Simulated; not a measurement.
# W: single-point calculation

- system: W (Im-3m, 1 atom in the cell)
- method: DFT, r2SCAN, plane waves, PAW, spin-polarised

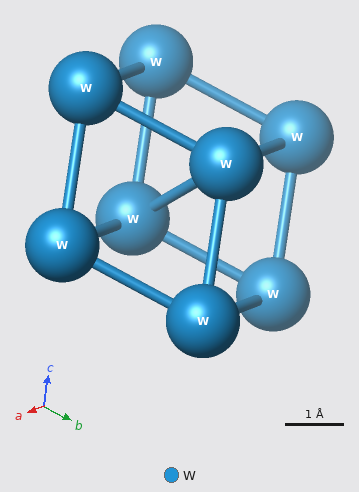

**Figure 1.** The structure (ball-and-stick view of the cell of the calculation, seen slightly off an axis).

The input:
```yaml
crystal:
  lattice:
    - [-1.5917742695, 1.5917742695, 1.5917742695]
    - [1.5917742695, -1.5917742695, 1.5917742695]
    - [1.5917742695, 1.5917742695, -1.5917742695]
  atoms:
    - { symbol: W, position: [0.0, 0.0, 0.0], spin: 1.0 }
basis:
  ecutwfc: "300 eV"
kpoints:
  mp_grid: { grid: [18, 18, 18] }
hamiltonian:
  xc: r2scan
scf:
  occupations: { method: gaussian, width: 0.1 }
output:
  forces: true
  eigenvalues: true
  stress: true
magnetization:
  spin_polarized: true
```

Machine: 2 threads of Arm Neoverse V1, 24 GiB of memory available, shared host.

Launch command:
```bash
dft run input.yaml --threads 2 --pin off --max-ram 5632MiB --backend cpu --events-out ev --progress --plain --runs-dir out
```

Log:
```
Warning: basis.ecutwfc = 300 eV is below the records' recommended 500 eV, and the density's cutoff is lower with it unless basis.ecutrho_ratio is high enough to keep the records' density cutoff: compare with a run at a higher cutoff
Engine: dft, aarch64-unknown-linux-gnu
Pseudopotentials: kind: paw
Pseudopotential: W, paw, valence charge 14, recommended cutoff 500 eV (meta_gga), W.paw
Functional definition: r2SCAN
  parameter k0 = 0.174
  parameter k1 = 0.065
  parameter a1 = 4.9479
  exchange = r2scan_x(k0 = k0, k1 = k1, a1 = a1)
  correlation = r2scan_c
Crystal: 1 atoms, lattice volume = 16.133 Å³
Basis set: ecut = 300 eV, 201 PW (Γ), exchange–correlation on 64×64×64 points (64 copies of the dense FFT grid, shifted against one another)
Bands: 12, of which v1, the nominal top of the filled ones, is band 7 counted from 1 (6 counted from 0)
Symmetry: 48 space group operations
Space group: Im-3m (ITA 229), of the structure as read, at distance tolerance 2.5e-5 Å
Magnetic group: BNS 229.140 (UNI 1642), of the structure as read, at distance tolerance 2.5e-5 Å
k-points: 195 of 5832
Non-local potential: W, projectors of the file, l = 0: 3, l = 1: 2, l = 2: 2, l = 3: 1
PAW form: soft (Blöchl's): semilocal exchange-correlation on the pseudo side does not see the compensation charge
PAW frozen core: W, regenerated for the run's functional (the file was generated under x = pbe(κ = 0.804, μ = 0.2195149727645171), c = pbe(β = 0.06672455060314922))
PAW one-centre angular grid: W, 590 points (default); XC on 160 Gauss nodes
Initial density: superposition of atomic densities (chi_scale 0.1, normalization cell)
Starting moments: Σ|m| = 1 μB on 1 of 1 site
Initial wavefunctions: pseudopotential atomic-orbital guess
Functional: x = r2scan, c = r2scan; τ floored in thin density (d = 2e-4 eV/Å³)
SCF iter   1: F=—  HF=-10396.926011 eV  |F-HF|=—  |Δ(HF+E_count)|=         —  Δρ=4.98e-2 (↑4.98e-2 ↓3.02e-2)  dr2=4.86e-1  dr2_τ=2.22e-2  dr2_m=1.18e-1  M=0.232 μB ∫|m|=0.233 μB  β_m=0.39  ethr=3.10e-3  ⟨swp⟩=5.0  Hψ=23022  notcnv=0
Mixer restart at iter 1: flushing history
preconditioner: auto → none  [metal: Δε(μ)=0.009 eV  Ē_g=11.405 eV  σ=0.100 eV  W_gap=0.05  n_scr=0 (ndim 8)  ℏωp=22.6 eV  f_vac=0.000  D(μ)=0.46/eV (n_scr^D=0)]
SCF iter   2: F=—  HF=-10396.989329 eV  |F-HF|=—  |Δ(HF+E_count)|=   6.33e-2  Δρ=3.22e-2 (↑3.22e-2 ↓2.10e-2)  dr2=1.58e-1  dr2_τ=3.43e-3  dr2_m=5.39e-2  M=0.183 μB ∫|m|=0.185 μB  β_m=0.45  ethr=3.10e-3  ⟨swp⟩=2.0  Hψ=9256  notcnv=0  defer=176  κ⁻¹=1.0e0(r=1)
SCF iter   3: F=—  HF=-10397.231733 eV  |F-HF|=—  |Δ(HF+E_count)|=         —  Δρ=1.28e-2 (↑1.28e-2 ↓1.18e-2)  dr2=1.26e-2  dr2_τ=8.19e-4  dr2_m=1.28e-2  M=0.045 μB ∫|m|=0.048 μB  β_m=0.36  ethr=1.13e-3  ⟨swp⟩=2.3  Hψ=8106  notcnv=0  defer=351
Mixer restart at iter 3: flushing history
SCF iter   4: F=—  HF=-10397.236467 eV  |F-HF|=—  |Δ(HF+E_count)|=   4.73e-3  Δρ=8.89e-3 (↑8.89e-3 ↓8.37e-3)  dr2=6.43e-3  dr2_τ=2.68e-4  dr2_m=6.12e-3  M=0.033 μB ∫|m|=0.036 μB  β_m=0.50  ethr=9.02e-5  ⟨swp⟩=1.0  Hψ=4840  notcnv=0  defer=351  κ⁻¹=1.0e0(r=1)
SCF iter   5: F=—  HF=-10397.244263 eV  |F-HF|=—  |Δ(HF+E_count)|=   7.80e-3  Δρ=1.47e-3 (↑7.93e-4 ↓1.47e-3)  dr2=2.16e-4  dr2_τ=4.82e-6  dr2_m=6.75e-5  M=0.003 μB ∫|m|=0.007 μB  β_m=0.46  ethr=4.59e-5  ⟨swp⟩=2.5  Hψ=6831  notcnv=0  defer=356  κ⁻¹=1.8e-2(r=2)
SCF iter   6: F=—  HF=-10397.244417 eV  |F-HF|=—  |Δ(HF+E_count)|=   1.55e-4  Δρ=7.66e-4 (↑3.90e-4 ↓7.66e-4)  dr2=6.88e-5  dr2_τ=1.54e-6  dr2_m=1.70e-5  M=-0.000 μB ∫|m|=0.003 μB  β_m=0.47  ethr=1.54e-6  ⟨swp⟩=2.5  Hψ=6713  notcnv=0  defer=356  κ⁻¹=1.7e-3(r=3)
SCF iter   7: F=—  HF=-10397.244468 eV  |F-HF|=—  |Δ(HF+E_count)|=   5.07e-5  Δρ=1.04e-4 (↑1.04e-4 ↓7.73e-5)  dr2=1.50e-6  dr2_τ=3.40e-8  dr2_m=3.37e-7  M=-0.000 μB ∫|m|=0.000 μB  β_m=0.60  ethr=4.91e-7  ⟨swp⟩=2.0  Hψ=6467  notcnv=0  defer=356  κ⁻¹=4.6e-5(r=4)
SCF iter   8: F=—  HF=-10397.244468 eV  |F-HF|=—  |Δ(HF+E_count)|=   2.17e-9  Δρ=4.41e-5 (↑4.41e-5 ↓1.62e-5)  dr2=1.52e-7  dr2_τ=6.49e-9  dr2_m=8.04e-8  M=-0.000 μB ∫|m|=0.000 μB  β_m=0.35  ethr=1.07e-8  ⟨swp⟩=2.5  Hψ=6782  notcnv=0  defer=356  κ⁻¹=1.6e-5(r=5)
SCF iter   9: F=—  HF=-10397.244468 eV  |F-HF|=—  |Δ(HF+E_count)|=   1.32e-7  Δρ=1.30e-5 (↑1.30e-5 ↓5.23e-6)  dr2=5.53e-9  dr2_τ=3.33e-10  dr2_m=1.03e-8  M=-0.000 μB ∫|m|=0.000 μB  β_m=0.55  ethr=1.09e-9  ⟨swp⟩=2.0  Hψ=6655  notcnv=0  defer=356  κ⁻¹=4.4e-7(r=6)
SCF iter  10: F=—  HF=-10397.244468 eV  |F-HF|=—  |Δ(HF+E_count)|=   1.39e-8  Δρ=6.72e-6 (↑6.72e-6 ↓3.94e-6)  dr2=8.67e-10  dr2_τ=1.08e-10  dr2_m=3.73e-9  M=-0.000 μB ∫|m|=0.000 μB  β_m=0.30  ethr=3.95e-11  ⟨swp⟩=2.0  Hψ=7239  notcnv=0  defer=356  κ⁻¹=1.6e-7(r=7)
SCF iter  11: F=—  HF=-10397.244468 eV  |F-HF|=—  |Δ(HF+E_count)|=   1.67e-9  Δρ=9.67e-7 (↑8.35e-7 ↓9.67e-7)  dr2=1.57e-11  dr2_τ=1.21e-11  dr2_m=1.12e-10  M=-0.000 μB ∫|m|=0.000 μB  β_m=0.30  ethr=6.20e-12  ⟨swp⟩=3.1  Hψ=8514  notcnv=0  defer=356  κ⁻¹=1.9e-9(r=8)
SCF iter  12: F=—  HF=-10397.244468 eV  |F-HF|=—  |Δ(HF+E_count)|=   1.72e-9  Δρ=3.54e-7 (↑3.54e-7 ↓3.35e-7)  dr2=3.40e-12  dr2_τ=9.99e-13  dr2_m=1.53e-11  M=-0.000 μB ∫|m|=0.000 μB  β_m=1.00  ethr=1.00e-12  ⟨swp⟩=4.6  Hψ=17867  notcnv=0  κ⁻¹=1.8e-9(r=8)
SCF iter  13: F=-10397.244468 eV  HF=-10397.244468 eV  |F-HF|=3.64e-12  |Δ(HF+E_count)|=  1.40e-10  Δρ=5.45e-8 (↑4.71e-8 ↓5.45e-8)  dr2=9.88e-14  dr2_τ=1.67e-14  dr2_m=3.21e-13  M=-0.000 μB ∫|m|=0.000 μB  ethr=1.00e-12  ⟨swp⟩=2.0  Hψ=8828  notcnv=0
SCF 1 converged in 13 iterations: F = -10397.244468 eV  dr2 = 9.88e-14
  greatest PAW one-centre occupation: 0.999 electrons in one spin orbital (limit 2), on the W atom at site 0 (counted from 0), in its partial waves of l = 0
```

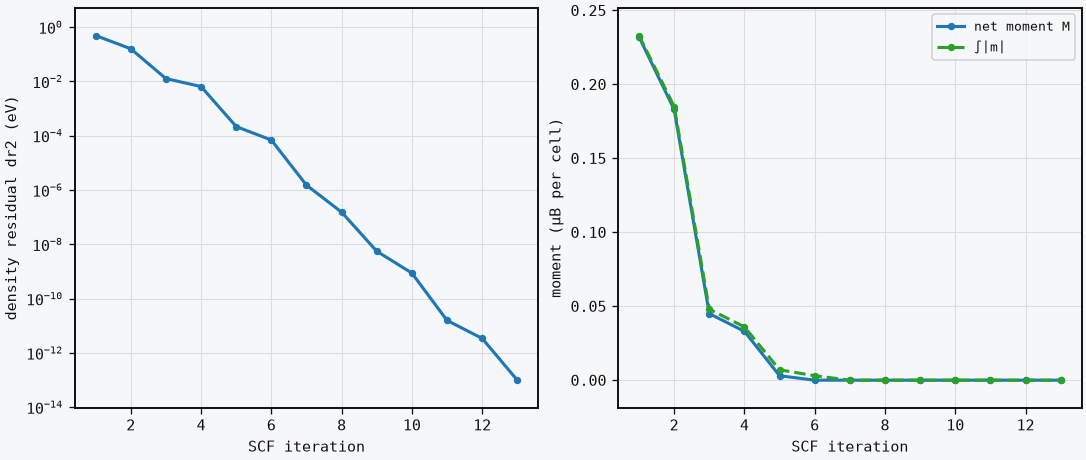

**Figure 2.** Convergence of the self-consistent field: density residual dr2 and magnetic moment against the SCF iteration. The residual falls at every step. The net moment goes from 0.2 to 0.0 μB per cell, and ∫|m| falls to zero.

```
the search or the solves at the SCF's close seem to have found levels that the self-consistency loop had missed (the run counts 1). By its estimate they hold under 1e-12 electrons; where the run keeps them, the occupations were computed again with them
WARN: the starting moments were not kept: the SCF closed with an absolute magnetisation of 1.0e-6 μB, where they sum to 1 μB in size (1 site). That is at most 0.1 of that sum. Measured as dr2_m measures the in/out step, that magnetisation stands 2.3e-13 eV from none, at or under the dr2_threshold of 1.0e-7 eV: it is no larger than a step whose dr2_m would equal this threshold. The system may hold no moment; this SCF shows only that its start led to no more than that. To try another start: raise the starting moments (crystal.atoms[].spin, magnetization.per_species, magnetization.initial_magnetization, or on a non-collinear deck that types none of these the spinor_matrix: blocks that start its atoms; where the total moment is fixed, keep their sum and leave initial_magnetization as it is; typed ones take the place of any that the run laid by itself, positive ones on a crystal's lanthanoids without a Hubbard term where scf.initial_density.shell_occupations: [] is typed) or, if the notice of its spin-set hold's release reads "site moments contracting" or "site moments show no strong build", lengthen the hold (scf.mixing.spin_hold: { on: { confirm: 4 } }). Each may lead to a state that holds a moment. A second SCF, from the converged charge density, with the starting moments and any scf.initial_density.shell_occupations laid on it anew, would have followed, and was not run: the deck does not ask for one (magnetization.retry_lost_moments is false, the default). To let it run, set magnetization.retry_lost_moments: true and run the deck again, where that key's refused combinations let it; where memory then withholds it, that run's warning says so.
this state was not tested for a lower state beside it, because the mixer in use, unlike msr1, does not test its closes by its own steps (another_mixer; see scf.mixing.algorithm and scf.lower_state_search)
SCF converged after 13 iterations
Magnetization: -0.0000 μB (7.0000 up, 7.0000 down)
Absolute magnetization: 0.0000 μB (∫|ρ↑−ρ↓|, with the PAW one-centre terms)
Spin contamination: 0.0000 ħ² per cell (⟨S²⟩ above its minimum at these occupations)
Per-site moments (μB) at R_I (Å): [(-6.369025323613416e-7, 1.1372764874438692)]
Free energy (F): -10397.244468 eV
Harris-Foulkes:  -10397.244468 eV  (|F-HF|=3.64e-12)
Internal energy: -10397.240779 eV  (E = F + TS)
E sigma→0 (E₀):  -10397.242623 eV
Entropy (-TS):   -0.003689 eV (-3.689 meV/atom)
Fermi energy:    22.017069 eV
--- Per-component energies (eV) ---
  E_band       = -102.079232
  E_kinetic    = 450.163081
  E_local      = -611.286778  (includes V_loc(G=0)·N_el)
  E_nonlocal   = 0.646557
  E_hartree    = 218.802754
  E_xc         = -248.911066
  E_vxc        = -259.714657  (∫ρ·V_xc dr)
  E_paw        = -8592.911353  (= ΣΔE_a)
  E_vpaw       = -132.896379  (= ΣTr[D̂ρ^β])
  E_aug_tail   = -0.000220  (compensation charges beyond the density's cutoff)
  E_vtau       = 13.403654  (kinetic-family band-sum trace: ∫τ·v_τ [+ j·A + Jᵃ·Aᵃ] dr)
  E_ewald      = -1613.155805
  E_core_change = -0.587949  (= ΣΔE_core)
  E_smearing   = -0.003689  (= −TS)
  E_closure    = 0.000000  (closes the sum)
  Σ components = -10397.244468   (vs F -10397.244468, Δ=0.00e0)
--- Forces (eV/Å), atoms counted from 1 ---
  atom   1  W     -0.00000000     0.00000000     0.00000000
  max |Σ_I F_I| component: 1.77e-32 eV/Å
--- Stress (GPa, compression-positive) ---
       -4.363025      -0.000000      -0.000000
       -0.000000      -4.363025      -0.000000
        0.000000      -0.000000      -4.363025
  P = ⅓ Tr σ = -4.3630 GPa (-43.630 kbar)
--- Band table (eV; the first three rows and the last of 390) ---
  k-point 0 ↑: bands = ["-54.0517", "-16.9774", "-16.9774", "-16.9774", "12.0018", "20.7620", "20.7620", "20.7620", "24.5277", "24.5277", "37.1430", "37.1430"]
  k-point 1 ↑: bands = ["-54.0474", "-17.0174", "-16.9881", "-16.9753", "12.1559", "20.6709", "20.7432", "20.9124", "24.3797", "24.5325", "37.2721", "37.4013"]
  k-point 2 ↑: bands = ["-54.0355", "-17.1381", "-17.0261", "-16.9764", "12.6003", "20.4116", "20.6531", "21.3495", "24.0474", "24.5395", "37.5928", "38.1522"]
  k-point 194 ↓: bands = ["-53.8118", "-17.8813", "-17.8813", "-17.8813", "16.1531", "16.1531", "27.2280", "27.2280", "27.2280", "30.4641", "30.4641", "30.4641"]
```

Results in brief:

- outcome: converged
- space group (tolerance 0.01 Å): Im-3m (229)
- electrons treated: 14
- free energy: −10397.2445 eV
- Fermi energy: 22.017 eV
- gap on the k-point mesh: none (metallic)
- net moment of the cell: 0.00 μB
- integrated absolute moment: 0.00 μB
- pressure: −4.36 GPa
- largest force (length of the vector): under 0.001 eV/Å
- wall time: 5.4 s (CPU time 10 s)
- peak memory: 0.31 GiB

Settings chosen away from the usual ones: hamiltonian.xc set to r2scan (from pbe); magnetization set to {"spin_polarized": true}; basis.ecutwfc set to 300 eV (from 420). These settings are looser than, or depart from, a standard set-up, so the numbers are not reference values for this system. The program warns: the cutoff is below the recommended one; some starting moments were not kept; the state was not tested for a lower one. Spin–orbit coupling is left out, which matters for W.
